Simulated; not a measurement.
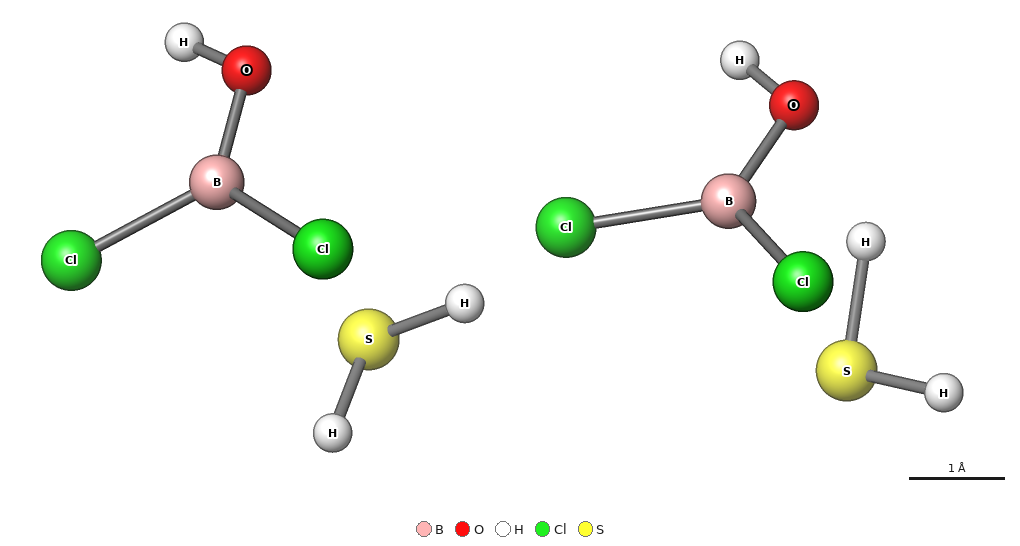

Two geometries of BH3SOCl2, drawn at one scale. One is the start of a relaxation, the other its converged end. The picture is a ball-and-stick view, seen from a free direction.

Computed with RKS B3LYP-D4/cc-pVDZ. Set-up: no spin polarisation; force threshold 0.03 eV/Å; at most 50 steps.

Question: Which of the two is the end point?

Answer: The left one is the relaxed one. The run was meant to prepare an end point of a later path (reaction) calculation, from a guessed geometry; whether the relaxed structure still is that end point isn't judged here. The largest move after the best rigid fit is that of an H atom, 1.40 Å. By element the largest moves are H 1.40 Å, S 0.56 Å, O 0.55 Å, Cl 0.48 Å, B 0.20 Å. Some distances before and after: B–O 1.381 → 1.342 Å, H–S 1.381 → 1.357 Å, B–Cl 1.762 → 1.772 Å. Over 36 accepted moves (44 points after the start) the energy falls by 12.7 kJ/mol. Largest force component: 0.94 eV/Å at the start, 0.016 eV/Å at the end. The line search rejected the trial steps at points 8, 10, 17, 24, 26, 32, 37, 39 of the run, counted from 0. The forces were under the threshold at step 33 (counted from 0), but the run went on from there.

Limits of the set-up: the start holds two separate molecules, 2.2 Å apart at their closest, whose relative position is a soft coordinate.

Timing: the B3LYP-D4/cc-pVDZ relaxation behind this (8 atoms in its input) took 1.9 min of wall time on 2 threads of Arm Neoverse V2, with a peak memory of 0.22 GiB. The command was `dft run input.yaml --threads 2 --pin off --max-ram 3072MiB --backend cpu --events-out ev --progress --plain --runs-dir out`. The host was shared with other jobs. The program was a development build.
